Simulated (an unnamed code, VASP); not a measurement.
## CuF: VASP beside the unnamed code

Aim: how closely do two programs agree when they are given the same cell, functional and k mesh? The cell is generated by rule, not measured, and may not be a known phase. The cell is taken from a series of runs on this material, whose earlier steps may have relaxed or scaled it; both programs get it as it stands.

Calculated with the unnamed code; plane waves, with VASP 6.6.1 beside it; zone-centre phonons at PBEsol.

The structure was built from a prototype and need not be the compound's stable phase.

## 1. The structure

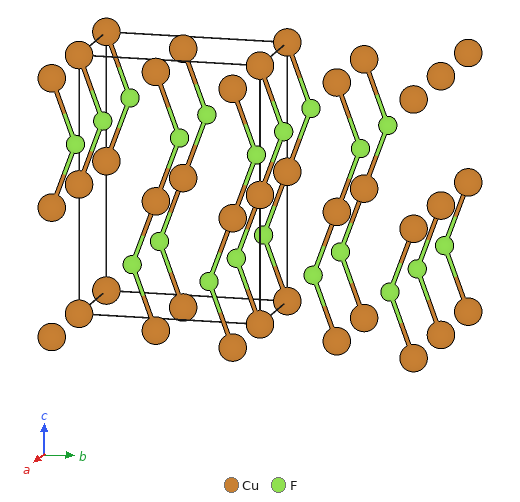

Start, viewed slightly off an axis; copper orange, fluorine green. 2×2×1 cells are drawn. This picture shows the conventional cell, with its axes. Bonds to atoms that aren't drawn are left out. Some periodic images of atoms are drawn too.

Coordinates:

```cif
data_structure
_symmetry_space_group_name_H-M 'Cmcm'
_symmetry_Int_Tables_number 63
_cell_length_a 2.8076
_cell_length_b 4.8791
_cell_length_c 6.9228
_cell_angle_alpha 90.000
_cell_angle_beta 90.000
_cell_angle_gamma 90.000
_cell_volume 94.83
loop_
_atom_site_label
_atom_site_type_symbol
_atom_site_symmetry_multiplicity
_atom_site_Wyckoff_symbol
_atom_site_fract_x
_atom_site_fract_y
_atom_site_fract_z
_atom_site_occupancy
Cu1 Cu 4 a 0.00000 0.00000 0.50000 1
F1 F 4 c 0.00000 0.13086 0.75000 1
```

## 2. VASP: zone-centre phonons, PBEsol

Second derivatives magnify differences that forces hide, and they need a tight electronic threshold.

Lines of VASP's logs that name or quote its potential files are left out.

Input file INCAR:

```
SYSTEM = CuF
PREC = Accurate
ENCUT = 600
EDIFF = 1E-08
NELM = 120
ISMEAR = 0
SIGMA = 0.01
LREAL = .FALSE.
ALGO = Normal
GGA = PS
NBANDS = 24
LASPH = .TRUE.
LORBIT = 11
LWAVE = .FALSE.
LCHARG = .FALSE.
ISIF = 2
IBRION = 8
LEPSILON = .TRUE.
GGA_COMPAT = .FALSE.
EFERMI = MIDGAP
KPAR = 2
```

Input file POSCAR:

```
CuF
1.0
    1.4038059274     -2.4395381804      0.0000000000
    1.4038059274      2.4395381804      0.0000000000
    0.0000000000      0.0000000000      6.9228464341
Cu F
2 2
Direct
    0.0000000000      0.0000000000      1.0000000000
    0.0000000000      0.0000000000      0.5000000000
    0.8691439331      0.1308560669      0.2500000000
    0.1308560669      0.8691439331      0.7500000000
```

Input file KPOINTS:

```
Automatic mesh
0
Gamma
12 12 6
0 0 0
```

Potentials, in the order of the species: Cu and F (PBE family, release 64).

Run with:

```sh
$ mpirun -np 2 vasp_std
```

Numbers of over 12 decimals in the logs are rounded to 6 here.

The program printed:

```text
[banner, memory and clock lines left out]
running    2 mpi-ranks, on    1 nodes
 distrk:  each k-point on    1 cores,    2 groups
 distr:  one band on    1 cores,    1 groups

 POSCAR found type information on POSCAR CuF
 POSCAR found :  2 types and       4 ions
|                                                                             |
|               ----> ADVICE to this user running VASP <----                  |
|                                                                             |
|     You enforced a specific xc type in the INCAR file but a different       |
|     [... a line on the potential file left out ...]
|     I HOPE YOU KNOW WHAT YOU ARE DOING!                                     |
|                                                                             |

 LDA part: xc-table for (Slater+PW92), standard interpolation
 POSCAR, INCAR and KPOINTS ok, starting setup
 FFT: planning ... GRIDC
 FFT: planning ... GRID_SOFT
 FFT: planning ... GRID
 WAVECAR not read
 entering main loop
       N       E                     dE             d eps       ncg     rms          rms(c)
DAV:   1     0.370852851880E+03    0.37085E+03   -0.19809E+04  8552   0.255E+03
DAV:   2     0.286124872926E+02   -0.34224E+03   -0.32190E+03  8480   0.462E+02
DAV:   3    -0.177601399945E+02   -0.46373E+02   -0.45117E+02 10904   0.194E+02
DAV:   4    -0.190189780813E+02   -0.12588E+01   -0.12569E+01  9896   0.328E+01
DAV:   5    -0.190371704236E+02   -0.18192E-01   -0.18191E-01 11072   0.363E+00    0.126E+01
DAV:   6    -0.178686380724E+02    0.11685E+01   -0.24215E+01 11304   0.111E+02    0.905E+00
DAV:   7    -0.162535472382E+02    0.16151E+01   -0.63009E+00 10464   0.834E+01    0.219E+00
DAV:   8    -0.162551646584E+02   -0.16174E-02   -0.57131E-01 12568   0.704E+00    0.104E+00
DAV:   9    -0.162360986705E+02    0.19066E-01   -0.31362E-02 11480   0.315E+00    0.346E-01
DAV:  10    -0.162350671733E+02    0.10315E-02   -0.15100E-02 13152   0.246E+00    0.139E-01
DAV:  11    -0.162348070204E+02    0.26015E-03   -0.96810E-04 13000   0.697E-01    0.439E-02
DAV:  12    -0.162348074524E+02   -0.43198E-06   -0.19367E-04 12880   0.215E-01    0.143E-02
DAV:  13    -0.162348066671E+02    0.78530E-06   -0.15820E-05 12832   0.734E-02    0.429E-03
DAV:  14    -0.162348065104E+02    0.15674E-06   -0.23491E-06 12040   0.324E-02    0.124E-03
DAV:  15    -0.162348064694E+02    0.40942E-07   -0.11558E-07 12360   0.749E-03    0.272E-04
DAV:  16    -0.162348064579E+02    0.11555E-07   -0.83713E-09  5744   0.154E-03    0.155E-04
DAV:  17    -0.162348064544E+02    0.35152E-08   -0.48060E-09  5000   0.139E-03
   1 F= -.16234806E+02 E0= -.16234806E+02  d E =-.454025-130
 Linear response reoptimize wavefunctions to high precision
DAV:   1    -0.162348064548E+02   -0.38744E-09   -0.22432E-09  5600   0.582E-04
DAV:   2    -0.162348064548E+02    0.90949E-12   -0.29074E-10  4968   0.204E-04
 Linear response G [H, r] |phi>, progress :
  Direction:   1
       N       E                     dE             d eps       ncg     rms
RMM:   1    -0.102360706115E+03   -0.10236E+03   -0.11920E+02 11016   0.296E+02
RMM:   2    -0.107280627602E+03   -0.49199E+01   -0.26743E+01 12025   0.571E+01
RMM:   3    -0.108205073793E+03   -0.92445E+00   -0.34950E+00 13569   0.137E+01
RMM:   4    -0.108217721964E+03   -0.12648E-01   -0.80820E-02 13802   0.214E+00
RMM:   5    -0.108218646732E+03   -0.92477E-03   -0.41433E-03 13821   0.418E-01
RMM:   6    -0.108218709655E+03   -0.62923E-04   -0.24456E-04 13958   0.959E-02
RMM:   7    -0.108218715374E+03   -0.57193E-05   -0.25411E-05 13868   0.244E-02
RMM:   8    -0.108218715512E+03   -0.13801E-06   -0.50363E-06 13774   0.752E-03
RMM:   9    -0.108218715788E+03   -0.27575E-06   -0.61211E-06 13354   0.286E-03
RMM:  10    -0.108218715805E+03   -0.17734E-07   -0.59449E-06 12063   0.179E-03
RMM:  11    -0.108218715895E+03   -0.90068E-07   -0.68097E-06  9185   0.152E-03
RMM:  12    -0.108218715886E+03    0.99392E-08   -0.66633E-06  6791   0.150E-03
RMM:  13    -0.108218715911E+03   -0.25920E-07   -0.69116E-06  5789   0.149E-03
RMM:  14    -0.108218715904E+03    0.71380E-08   -0.68365E-06  5582   0.149E-03
 Linear response G [H, r] |phi>, progress :
  Direction:   2
       N       E                     dE             d eps       ncg     rms
RMM:   1    -0.105334313431E+03   -0.10533E+03   -0.17493E+02 11326   0.319E+02
RMM:   2    -0.106604653062E+03   -0.12703E+01   -0.28074E+01 12060   0.642E+01
RMM:   3    -0.108004180788E+03   -0.13995E+01   -0.45559E+00 13435   0.165E+01
RMM:   4    -0.108041693895E+03   -0.37513E-01   -0.11969E-01 13839   0.270E+00
RMM:   5    -0.108042929688E+03   -0.12358E-02   -0.68170E-03 13855   0.547E-01
RMM:   6    -0.108043031031E+03   -0.10134E-03   -0.51031E-04 13991   0.132E-01
RMM:   7    -0.108043040651E+03   -0.96207E-05   -0.48386E-05 13959   0.356E-02
[...]
Linear response DOF=           6
 Linear response progress:
  Degree of freedom:   1/  6
       N       E                     dE             d eps       ncg     rms          rms(c)
RMM:   1    -0.239236603349E+00   -0.23924E+00   -0.15948E-01 16189   0.557E+00
RMM:   2    -0.237730163231E+00    0.15064E-02   -0.91560E-03 16397   0.100E+00    0.150E-01
RMM:   3    -0.237419633939E+00    0.31053E-03   -0.10269E-03 17900   0.248E-01    0.922E-02
[...]
Linear response progress:
  Degree of freedom:   3/  6
       N       E                     dE             d eps       ncg     rms          rms(c)
RMM:   1    -0.257709621331E+00   -0.25771E+00   -0.76214E-01 16555   0.135E+01
RMM:   2    -0.254116985619E+00    0.35926E-02   -0.38880E-02 16435   0.149E+00    0.120E-01
RMM:   3    -0.252372935872E+00    0.17440E-02   -0.53723E-03 18842   0.407E-01    0.783E-02
RMM:   4    -0.252142170937E+00    0.23076E-03   -0.92893E-04 19217   0.125E-01    0.344E-02
RMM:   5    -0.252213514508E+00   -0.71344E-04   -0.11643E-04 19852   0.684E-02    0.799E-03
RMM:   6    -0.252274930737E+00   -0.61416E-04   -0.99387E-05 19340   0.142E-02    0.339E-03
RMM:   7    -0.252300443542E+00   -0.25513E-04    0.11014E-05 19619   0.519E-03    0.688E-04
RMM:   8    -0.252301968255E+00   -0.15247E-05   -0.13147E-05 17514   0.189E-03    0.372E-04
RMM:   9    -0.252300526626E+00    0.14416E-05   -0.30070E-06 17440   0.116E-03    0.140E-04
RMM:  10    -0.252300288315E+00    0.23831E-06   -0.16477E-06 19856   0.550E-04    0.529E-05
RMM:  11    -0.252300177215E+00    0.11110E-06    0.60951E-07 19210   0.138E-04    0.371E-05
RMM:  12    -0.252300368427E+00   -0.19121E-06    0.25971E-07 19505   0.117E-04    0.112E-05
RMM:  13    -0.252300343220E+00    0.25208E-07   -0.60831E-08 17556   0.670E-05    0.245E-06
RMM:  14    -0.252300344102E+00   -0.88254E-09    0.17555E-09 20103   0.489E-05    0.219E-06
 first order change of Fermi-energy  -0.23457E-03
 force on displaced ion       1 direction 3 :   0.000  -6.571 -23.836
 Born effective charge ion    1 direction 3 :   0.000  -0.108   1.650
 Linear response progress:
  Degree of freedom:   4/  6
       N       E                     dE             d eps       ncg     rms          rms(c)
RMM:   1    -0.520741011754E+00   -0.52074E+00    0.73314E-01 31055   0.457E+00
RMM:   2    -0.517628802005E+00    0.31122E-02   -0.46131E-03 18745   0.823E-01    0.105E-01
RMM:   3    -0.518784650283E+00   -0.11558E-02   -0.12870E-03 23391   0.262E-01    0.641E-02
RMM:   4    -0.520314583927E+00   -0.15299E-02   -0.10837E-04 21396   0.751E-02    0.621E-03
RMM:   5    -0.520292973761E+00    0.21610E-04   -0.15048E-05 24008   0.243E-02    0.346E-03
RMM:   6    -0.520205767348E+00    0.87206E-04   -0.11635E-06 21799   0.717E-03    0.853E-04
RMM:   7    -0.520238838508E+00   -0.33071E-04   -0.16256E-07 22753   0.244E-03    0.233E-04
RMM:   8    -0.520238864021E+00   -0.25513E-07   -0.14840E-08 22181   0.853E-04    0.856E-05
RMM:   9    -0.520238497638E+00    0.36638E-06   -0.96519E-09 21718   0.428E-04    0.285E-05
RMM:  10    -0.520238764015E+00   -0.26638E-06   -0.96777E-09 24212   0.191E-04    0.950E-06
RMM:  11    -0.520238885099E+00   -0.12108E-06   -0.89884E-09 24395   0.894E-05    0.369E-06
RMM:  12    -0.520238989460E+00   -0.10436E-06   -0.90249E-09 23426   0.719E-05    0.481E-07
RMM:  13    -0.520238991920E+00   -0.24595E-08   -0.88348E-09 21742   0.654E-05    0.328E-07
 first order change of Fermi-energy  -0.90109E-05
 force on displaced ion       3 direction 1 :  -0.226   0.001   0.000
 Born effective charge ion    3 direction 1 :  -0.809   0.000   0.000
 Linear response progress:
  Degree of freedom:   5/  6
       N       E                     dE             d eps       ncg     rms          rms(c)
RMM:   1    -0.520124678355E+00   -0.52012E+00    0.76535E-01 17269   0.534E+00
RMM:   2    -0.516607827267E+00    0.35169E-02   -0.10275E-02 10810   0.118E+00    0.132E-01
RMM:   3    -0.517752100141E+00   -0.11443E-02   -0.22839E-03 12724   0.410E-01    0.677E-02
RMM:   4    -0.518403533219E+00   -0.65143E-03   -0.16554E-04 11919   0.161E-01    0.437E-02
RMM:   5    -0.519021857209E+00   -0.61832E-03   -0.69718E-05 11224   0.106E-01    0.134E-02
RMM:   6    -0.519237916055E+00   -0.21606E-03   -0.24995E-05 12904   0.468E-02    0.333E-03
RMM:   7    -0.519183860588E+00    0.54055E-04   -0.37632E-06 13520   0.139E-02    0.134E-03
RMM:   8    -0.519183902153E+00   -0.41565E-07   -0.26693E-07 13667   0.277E-03    0.445E-04
RMM:   9    -0.519185083237E+00   -0.11811E-05    0.20800E-07 14202   0.740E-04    0.124E-04
RMM:  10    -0.519184927494E+00    0.15574E-06   -0.16837E-08 12542   0.290E-04    0.337E-05
RMM:  11    -0.519184804750E+00    0.12274E-06    0.40326E-09 14117   0.146E-04    0.137E-05
RMM:  12    -0.519184892776E+00   -0.88026E-07    0.80619E-09 14061   0.617E-05    0.343E-06
RMM:  13    -0.519184924846E+00   -0.32069E-07    0.11730E-09 14117   0.444E-05    0.862E-07
RMM:  14    -0.519184930791E+00   -0.59459E-08    0.57438E-09 12991   0.385E-05    0.229E-07
 first order change of Fermi-energy  -0.31682E+00
 force on displaced ion       3 direction 2 :   0.000  -3.008  -0.000
 Born effective charge ion    3 direction 2 :   0.000  -0.874   0.000
 Linear response progress:
  Degree of freedom:   6/  6
       N       E                     dE             d eps       ncg     rms          rms(c)
RMM:   1    -0.617938570426E+00   -0.61794E+00    0.31958E-01 24692   0.651E+00
RMM:   2    -0.558313526782E+00    0.59625E-01   -0.21565E-02 15069   0.188E+00    0.153E-01
RMM:   3    -0.559854012408E+00   -0.15405E-02   -0.49510E-03 18154   0.573E-01    0.984E-02
RMM:   4    -0.560593977237E+00   -0.73996E-03   -0.31158E-04 16180   0.349E-01    0.504E-02
RMM:   5    -0.560996979752E+00   -0.40300E-03   -0.32185E-06 16753   0.149E-01    0.119E-02
RMM:   6    -0.560846010069E+00    0.15097E-03   -0.30656E-05 18146   0.552E-02    0.674E-03
RMM:   7    -0.560810305582E+00    0.35704E-04   -0.68768E-06 19041   0.147E-02    0.204E-03
RMM:   8    -0.560839619555E+00   -0.29314E-04   -0.73820E-07 18257   0.422E-03    0.904E-04
RMM:   9    -0.560835944872E+00    0.36747E-05    0.60625E-07 18970   0.285E-03    0.404E-04
RMM:  10    -0.560833766560E+00    0.21783E-05   -0.11243E-06 17020   0.106E-03    0.118E-04
RMM:  11    -0.560834810475E+00   -0.10439E-05   -0.37760E-07 19426   0.526E-04    0.289E-05
RMM:  12    -0.560835177357E+00   -0.36688E-06   -0.36714E-07 19480   0.146E-04    0.129E-05
RMM:  13    -0.560835113805E+00    0.63552E-07    0.13701E-08 18037   0.794E-05    0.512E-06
RMM:  14    -0.560835047378E+00    0.66427E-07   -0.42928E-08 19030   0.613E-05    0.106E-06
RMM:  15    -0.560835056822E+00   -0.94439E-08   -0.74421E-08 17778   0.494E-05    0.504E-07
 first order change of Fermi-energy   0.13196E-04
 force on displaced ion       3 direction 3 :   0.000  -0.004 -20.980
 Born effective charge ion    3 direction 3 :   0.000  -0.000  -1.650
 Born effective charges drift removed
 Linear response finished
```

[end of part 1 of 3]

[Lines on the potential files, build, host, timing and source positions are cut from VASP's logs without a mark.]

[Logs are printed without paths, hosts, clocks, repeated set-up lines and the standing remarks that a program may print on its own settings, such as how far it seeks lower states.]

[Hosts, paths, dates, database ids (printed as entryN), source tags and the programs' standing remarks are cut or masked in the printed files.]
